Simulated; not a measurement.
# GaOs: what a guessed cell relaxes into

Aim: relax a trial structure of GaOs and see where it ends.

Program: an electronic-structure code. Level of theory: DFT PBE, scalar-relativistic, plane waves, PAW. These are calculated values, not measurements.

### 1 The structure to begin with

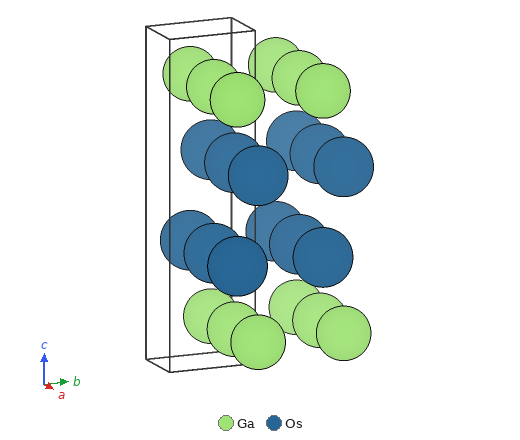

The starting structure, seen slightly off an axis (gallium green, osmium blue). 3×2×1 cells are drawn.

Coordinates:

```cif
data_structure
_symmetry_space_group_name_H-M 'P-3m1'
_symmetry_Int_Tables_number 164
_cell_length_a 2.9566
_cell_length_b 2.9566
_cell_length_c 8.6300
_cell_angle_alpha 90.000
_cell_angle_beta 90.000
_cell_angle_gamma 120.000
_cell_volume 65.33
loop_
_atom_site_label
_atom_site_type_symbol
_atom_site_symmetry_multiplicity
_atom_site_Wyckoff_symbol
_atom_site_fract_x
_atom_site_fract_y
_atom_site_fract_z
_atom_site_occupancy
Ga1 Ga 2 d 0.66667 0.33333 0.87500 1
Os1 Os 2 d 0.33333 0.66667 0.62500 1
```

The cell is invented: close-packed layers stacked ABAB|A (P-3m1, No. 164). The dimensions are guesses.

### 2 Probe: one point on a coarse mesh

Input file input.yaml:

```yaml
crystal:
  lattice:
    - [2.95664513, 0.0, 0.0]
    - [-1.47832256, 2.56052979, 0.0]
    - [0.0, 0.0, 8.63004517]
  atoms:
    - { symbol: Ga, position: [0.66666667, 0.33333333, 0.875] }
    - { symbol: Ga, position: [0.33333333, 0.66666667, 0.125] }
    - { symbol: Os, position: [0.33333333, 0.66666667, 0.625] }
    - { symbol: Os, position: [0.66666667, 0.33333333, 0.375] }
basis:
  ecutwfc: 420
kpoints:
  mp_grid: { grid: [6, 6, 2] }
hamiltonian:
  xc: pbe
scf:
  occupations: { method: gaussian, width: 0.1 }
  lower_state_search: "off"
output:
  forces: true
  stress: true
  eigenvalues: true
```

Command:

```sh
$ dft run input.yaml --threads 1 --pin off --max-ram 2560MiB --backend cpu --events-out ev --progress --plain --runs-dir out
```

Log, cut to the lines that bear on the results:

```text
[...]
SCF converged after 7 iterations
Free energy (F): -30333.908630 eV
[...]
E sigma→0 (E₀):  -30333.898263 eV
Entropy (-TS):   -0.020732 eV (-5.183 meV/atom)
Fermi energy:    16.449098 eV
[...]
--- Forces (eV/Å), atoms counted from 1 ---
  atom   1  Ga    -0.00000000     0.00000000    -0.99823839
  atom   2  Ga     0.00000000    -0.00000000     0.99823839
  atom   3  Os     0.00000000    -0.00000000    -1.23252003
  atom   4  Os     0.00000000     0.00000000     1.23252003
[...]
--- Stress (GPa, compression-positive) ---
      -16.756304       0.000000       0.000000
       -0.000000     -16.756304      -0.000000
        0.000000      -0.000000     -13.151641
  P = ⅓ Tr σ = -15.5547 GPa (-155.547 kbar)
--- Band table (eV; the first three rows and the last of 14) ---
[...]
```

Wall time 2 s (1 thread of Intel Xeon at 2.70GHz, shared host); peak memory 0.36 GiB.

Read-out: pressure -15.6 GPa, largest force 1.23 eV/Å, gap on this mesh none (metal). A guess like this is first relaxed loosely on the coarse mesh.

(Part 1 of 3 ends here.)
